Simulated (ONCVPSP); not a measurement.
# S: pseudopotential generation

- system: sulfur (S, Z = 16), core [Ne], reference valence 3s2 3p4, valence charge 6.
- method: ONCV potential, PBEsol, scalar-relativistic, made with ONCVPSP 4.0.1

Input file:
```
# ATOM AND REFERENCE CONFIGURATION
# atsym  z   nc   nv     iexc    psfile
  S 16.00    3    2  -116133      upf
#
#   n    l    f
    1    0    2.00
    2    0    2.00
    2    1    6.00
    3    0    2.00
    3    1    4.00
#
# PSEUDOPOTENTIAL AND OPTIMIZATION
# lmax
    2
#
#   l,   rc,      ep,       ncon, nbas, qcut
    0    1.30    0.00    3    5    4.10
    1    1.10    0.00    4    7    8.70
    2    1.00    0.24    4    7    9.00
#
# LOCAL POTENTIAL
# lloc, lpopt,  rc(5),   dvloc0
    4    5    0.80    4.00
#
# VANDERBILT-KLEINMAN-BYLANDER PROJECTORs
# l, nproj, debl
    0    3    2.70
    1    2    0.80
    2    2    1.30
#
# MODEL CORE CHARGE
# icmod, fcfact, rcfact
    2    0.30    0.90
#
# LOG DERIVATIVE ANALYSIS
# epsh1, epsh2, depsh
   -2.00    5.00    0.02
#
# OUTPUT GRID
# rlmax, drl
    6.00    0.01
#
# TEST CONFIGURATIONS
# ncnf
    4
# nvcnf
#   n    l    f
    2
    3    0    2.00
    3    1    3.00
#
    2
    3    0    2.00
    3    1    2.00
#
    2
    3    0    2.00
    3    1    1.00
#
    2
    3    0    1.00
    3    1    4.00
#
```

Hardware: 1 CPU thread, shared host.

Launched with:
```bash
oncvpsp.x < S.dat > S.out
```

The program's output (extracts):
```
ONCVPSP  (Optimized Norm-Conservinng Vanderbilt PSeudopotential)
scalar-relativistic version 4.0.1

#   n    l    f        energy (Ha)
    1    0    2.00    -8.8262478E+01
    2    0    2.00    -7.7629830E+00
    2    1    6.00    -5.7445831E+00
    3    0    2.00    -6.3187900E-01
    3    1    4.00    -2.5645142E-01

Reference configufation results
  iterations    23
  all-electron total energy (Ha)   -3.98405760D+02

Begin loop to  construct optimized pseudo wave functions
and semi-local pseudopoentials for all angular momenta

   Wellstate for l =  0  n =  5
     eigenvalue =   2.0681
     asymptotic potential =   2.5681
     half-point radius =  3.5635

   Wellstate for l =  0  n =  5
     eigenvalue =   4.7681
     asymptotic potential =   5.2681
     half-point radius =  2.4248

Calculating optimized projector #   1

 for l=   0

    Fraction of norm inside rc  0.286562
    Optimizing pswf for qcut=   4.09 a_B^-1,  ecut=   8.37 Ha
    Residual kinetic energy error=  1.13D-02 Ha

    Energy error per electron        Cutoff
         Ha          eV             Ha
         0.01000     0.27211        8.70
         0.00100     0.02721       23.83
         0.00010     0.00272       32.28
         0.00001     0.00027       60.26

Calculating optimized projector #   2

 for l=   0

    Fraction of norm inside rc  0.081351
    Optimizing pswf for qcut=   4.09 a_B^-1,  ecut=   8.37 Ha
    Residual kinetic energy error=  1.99D-02 Ha

    Energy error per electron        Cutoff
         Ha          eV             Ha
         0.01000     0.27211        9.68
         0.00100     0.02721       28.48
         0.00010     0.00272       58.07

Calculating optimized projector #   3

 for l=   0

    Fraction of norm inside rc  0.087705
    Optimizing pswf for qcut=   4.09 a_B^-1,  ecut=   8.37 Ha
    Residual kinetic energy error=  1.90D-01 Ha

    Energy error per electron        Cutoff
         Ha          eV             Ha
         0.01000     0.27211       25.87
         0.00100     0.02721       55.08
         0.00010     0.00272       68.96
         0.00001     0.00027       91.94

   Wellstate for l =  1  n =  4
     eigenvalue =   0.5435
     asymptotic potential =   1.0435
     half-point radius =  4.6553

Calculating optimized projector #   1

 for l=   1

    Fraction of norm inside rc  0.104105
    Optimizing pswf for qcut=   8.71 a_B^-1,  ecut=  37.91 Ha
    Residual kinetic energy error=  1.37D-03 Ha

    Energy error per electron        Cutoff
         Ha          eV             Ha
         0.01000     0.27211       24.57
         0.00100     0.02721       41.81
         0.00010     0.00272      115.07
         0.00001     0.00027      162.74

Calculating optimized projector #   2

 for l=   1

    Fraction of norm inside rc  0.056151
    Optimizing pswf for qcut=   8.71 a_B^-1,  ecut=  37.91 Ha
    Residual kinetic energy error=  5.86D-04 Ha

    Energy error per electron        Cutoff
         Ha          eV             Ha
         0.01000     0.27211        4.25
         0.00100     0.02721       22.94
         0.00010     0.00272      150.40
         0.00001     0.00027      178.88

   Wellstate for l =  2  n =  3
     eigenvalue =   0.2400
     asymptotic potential =   0.7400
     half-point radius =  5.6281

   Wellstate for l =  2  n =  4
     eigenvalue =   1.5400
     asymptotic potential =   2.0400
     half-point radius =  3.2554

Calculating optimized projector #   1

 for l=   2

    Fraction of norm inside rc  0.032203
    Optimizing pswf for qcut=   9.00 a_B^-1,  ecut=  40.49 Ha
    Residual kinetic energy error=  3.38D-04 Ha

    Energy error per electron        Cutoff
         Ha          eV             Ha
         0.01000     0.27211       18.30
         0.00100     0.02721       33.66
         0.00010     0.00272       73.65
         0.00001     0.00027      156.83

Calculating optimized projector #   2

 for l=   2

    Fraction of norm inside rc  0.100478
    Optimizing pswf for qcut=   9.00 a_B^-1,  ecut=  40.49 Ha
    Residual kinetic energy error=  1.71D-03 Ha

    Energy error per electron        Cutoff
         Ha          eV             Ha
         0.01000     0.27211       29.78
         0.00100     0.02721       43.40
         0.00010     0.00272       85.28
         0.00001     0.00027      215.28

Construct Vanderbilt / Kleinmman-Bylander projectors

B matrix Hermiticity error, ll=   0
   1   2   -1.5022E-04
   1   3   -3.8117E-04
   2   3   -1.3607E-04

  Orthonormal projector coefficients -1.2676E+02  9.8884E+00  1.4266E+00

B matrix Hermiticity error, ll=   1
   1   2    2.5585E-05

  Orthonormal projector coefficients -2.7668E+01  3.5216E+00

B matrix Hermiticity error, ll=   2
   1   2    2.0016E-05

  Orthonormal projector coefficients -4.1655E+01 -3.4733E+00

Model core correction analysis
  based on d2Exc/dn_idn_j

d2excae - all-electron derivatives

   -3.536157D-02   -2.875666D-02
   -2.875785D-02   -2.676685D-02

d2excps - pseudofunction derivatives with no core correction

   -3.797236D-02   -3.048290D-02
   -3.048451D-02   -2.789881D-02

rms 2nd derivative error    1.874756E-03

amplitude prefactor, scale prefactor
   12.6327    1.1421

d2excps - pseudofunction derivatives with core correction

   -3.567983D-02   -2.893444D-02
   -2.893588D-02   -2.681979D-02

rms 2nd derivative error    2.045694E-04

Pseudoatom total energy  -10.103671

Diagnostic tests using Vanderbilt-Kleinman-Bylander pseudopotentials
  1 or more projectors used as specified by nproj input data

   l    rcore       rmatch      e in        delta e   norm test  slope test

   0   1.3003484   1.3398298  -0.6318790   0.0000103   1.0000219   0.9997852
   0   1.3003484   1.3398298   2.0681210   0.0002318   1.0002636   1.0002636
   0   1.3003484   1.3398298   4.7681210  -0.0000181   1.0003940   1.0003940

   1   1.1064053   1.1399982  -0.2564514   0.0000128   1.0000524   1.0000415
   1   1.1064053   1.1399982   0.5435486   0.0000413   1.0001746   1.0001746

   2   1.0054178   1.0359445   0.2400000   0.0000462   1.0001108   1.0001108
   2   1.0054178   1.0359445   1.5400000   0.0000613   1.0001547   1.0001547

 Testing for bound ghosts
   n   l    E NL Schr. Eq   E Basis Diag.   E Cutoff

       0                      -85.923790     73.64  WARNING - GHOST(-)
   1   0       -0.631869       -0.615907     73.64

       1                       -4.762080    179.14  WARNING - GHOST(-)
   2   1       -0.256439       -0.142277    179.14

 Testing for highly-localized positive-energy ghosts
       l    <radius>/rc     E Basis Diag.   E Cutoff

       0        0.564047        8.612870     73.64  WARNING - GHOST(+)

       0        0.945817       49.670298     73.64  WARNING - GHOST(+)

Test configuration 0

   n   l     f        eae           eps        diff
   1   0  2.0000  -88.26247830
   2   0  2.0000   -7.76298304
   2   1  6.0000   -5.74458307
   3   0  2.0000   -0.63187900   -0.63186872    1.03D-05
   3   1  4.0000   -0.25645142   -0.25643865    1.28D-05

    Total energies and differences
      AE_ref= -3.98405760D+02  AE_tst= -3.98405760D+02  dif=  0.00D+00
      PS_ref= -1.01036709D+01  PS_tst= -1.01036709D+01  dif= -1.78D-15
      PSP excitation error=  1.78D-15

Test configuration 1

   n   l     f        eae           eps        diff
   1   0  2.0000  -88.70235913
   2   0  2.0000   -8.19387787
   2   1  6.0000   -6.17642025
   3   0  2.0000   -1.01275304   -1.01265572    9.73D-05
   3   1  3.0000   -0.61576760   -0.61566266    1.05D-04

    Total energies and differences
      AE_ref= -3.98405760D+02  AE_tst= -3.97974570D+02  dif=  4.31D-01
      PS_ref= -1.01036709D+01  PS_tst= -9.67249345D+00  dif=  4.31D-01
      PSP excitation error=  1.31D-05

Test configuration 2

   n   l     f        eae           eps        diff
   1   0  2.0000  -89.23418351
   2   0  2.0000   -8.70741313
   2   1  6.0000   -6.69178407
   3   0  2.0000   -1.44498303   -1.44450807    4.75D-04
   3   1  2.0000   -1.02662573   -1.02611670    5.09D-04

    Total energies and differences
      AE_ref= -3.98405760D+02  AE_tst= -3.97157223D+02  dif=  1.25D+00
      PS_ref= -1.01036709D+01  PS_tst= -8.85536122D+00  dif=  1.25D+00
      PSP excitation error=  2.28D-04

Test configuration 3

   n   l     f        eae           eps        diff
   1   0  2.0000  -89.84911961
   2   0  2.0000   -9.29321392
   2   1  6.0000   -7.28043621
   3   0  2.0000   -1.91719785   -1.91573090    1.47D-03
   3   1  1.0000   -1.47860805   -1.47700228    1.61D-03

    Total energies and differences
      AE_ref= -3.98405760D+02  AE_tst= -3.95907754D+02  dif=  2.50D+00
      PS_ref= -1.01036709D+01  PS_tst= -7.60679481D+00  dif=  2.50D+00
      PSP excitation error=  1.13D-03

Test configuration 4

   n   l     f        eae           eps        diff
   1   0  2.0000  -88.75366724
   2   0  2.0000   -8.24481216
   2   1  6.0000   -6.22667843
   3   0  1.0000   -1.03704124   -1.03686289    1.78D-04
   3   1  4.0000   -0.63682450   -0.63673143    9.31D-05

    Total energies and differences
      AE_ref= -3.98405760D+02  AE_tst= -3.97575956D+02  dif=  8.30D-01
      PS_ref= -1.01036709D+01  PS_tst= -9.27391180D+00  dif=  8.30D-01
      PSP excitation error=  4.53D-05
```

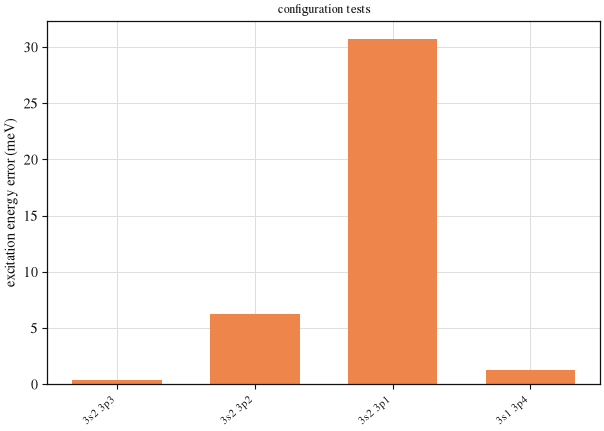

Figure 1. Errors, all-electron minus pseudo, of the energies of valence configurations relative to the unpolarised reference 3s2 3p4.

- Worst configuration: 3s2 3p1 (charge +3): the error is +31 meV on an all-electron energy of +67.97 eV relative to the reference, or 0.045 %.
- Configurations within 10 meV and within 50 meV: 3 and 4 of 4. The potential isn't sound: its ghost test gives GHOST(-) flagged for s at -2338.1 eV, p at -129.6 eV; GHOST(+) flagged for s at 234.4 eV (flags above 300 eV left out).

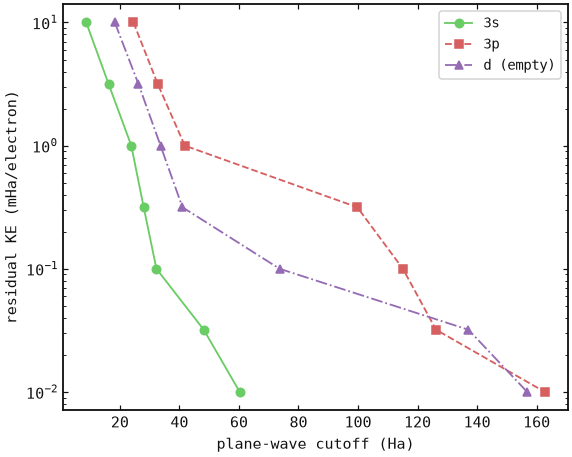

Figure 2. Residual kinetic energy of the pseudo-waves (the first of each channel, and further valence shells) beyond the plane-wave cutoff, as the generator prints it.

- Cutoffs for the occupied states: 42 Ha for 1 mHa and 115 Ha for 0.1 mHa per electron. The first is set by 3p.
- Cutoffs for 1 mHa per electron: 3p: 42 Ha; d (empty): 34 Ha; 3s: 24 Ha.
- Hardest wave at 1 mHa per electron: 3p, with rc = 1.10 bohr and qcut = 8.7 1/bohr. The optimisation minimises, but can't always remove, the kinetic energy above qcut²/2 = 37.8 Ha, and a larger rc would as a rule soften the wave at some cost in transferability.

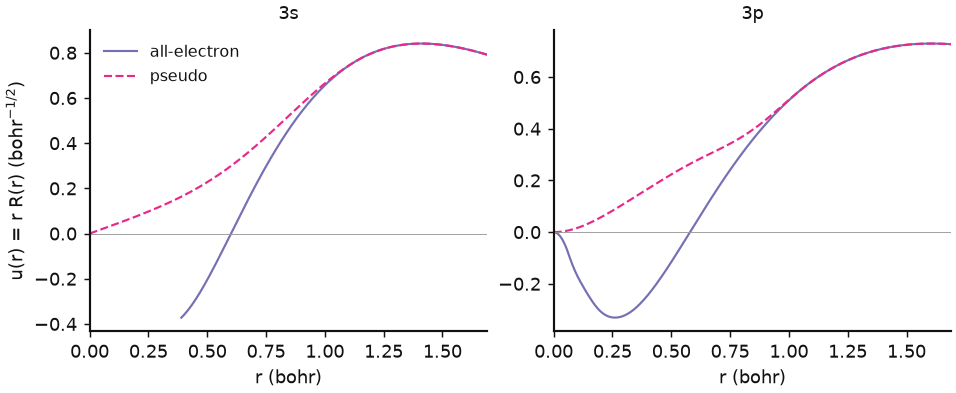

Figure 3. All-electron valence functions (solid) with their pseudo partners (dashed). The innermost oscillations of some all-electron curves aren't drawn. Reference configuration 3s2 3p4.

- Matching radii: 3s at 1.30 bohr; 3p at 1.10 bohr. The curves merge smoothly, so the plot gives these only roughly.
- Nodes of the pseudo-waves: 3s has no node; 3p has no node.
- Cutoffs needed: 42 Ha (loose) and 115 Ha (tight), as the cutoffs at which the residual kinetic energy of the hardest occupied pseudo-wave falls to 1 and 0.1 mHa per electron.

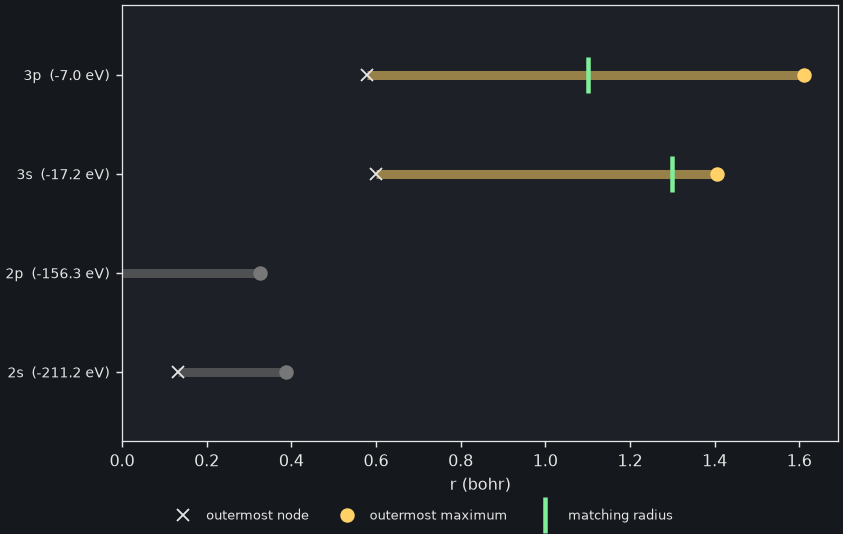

Figure 4. Outer shells of the all-electron reference atom: each bar runs from the outermost node (or the nucleus) to the outermost maximum of u(r); the tick is the radius chosen for the pseudo-wave. Shells without a tick have no pseudo-wave of their own. Levels, nodes and maxima are from ld1.x, scalar-relativistic.

- Radii against the shells: 3s: 1.30 bohr, between node and maximum; 3p: 1.10 bohr, between node and maximum.

Summary:

- outcome: generated, with a ghost state
- cutoffs needed: 42 Ha and 115 Ha (the cutoffs at which the residual kinetic energy of the hardest occupied pseudo-wave falls to 1 and 0.1 mHa per electron)
- ghost test: GHOST(-) flagged for s at -2338.1 eV, p at -129.6 eV; GHOST(+) flagged for s at 234.4 eV (flags above 300 eV left out)
- largest excitation error: +31 meV (all-electron minus pseudo) for 3s2 3p1, out of 4 test configurations
- rms error of d²Exc/dni dnj: 1.87 mHa without and 0.20 mHa with the model core
- range over which the phases arctan(r R′/R) at the test radius agree within 0.05 rad (a looser test near the poles than one of phase shifts): s: over the whole range computed; p: over the whole range computed; d: over the whole range computed; f: not judged, local potential alone
- wall time: 4.2 s

Remarks:

The potential has a bound ghost state, so it can't be used as it stands.
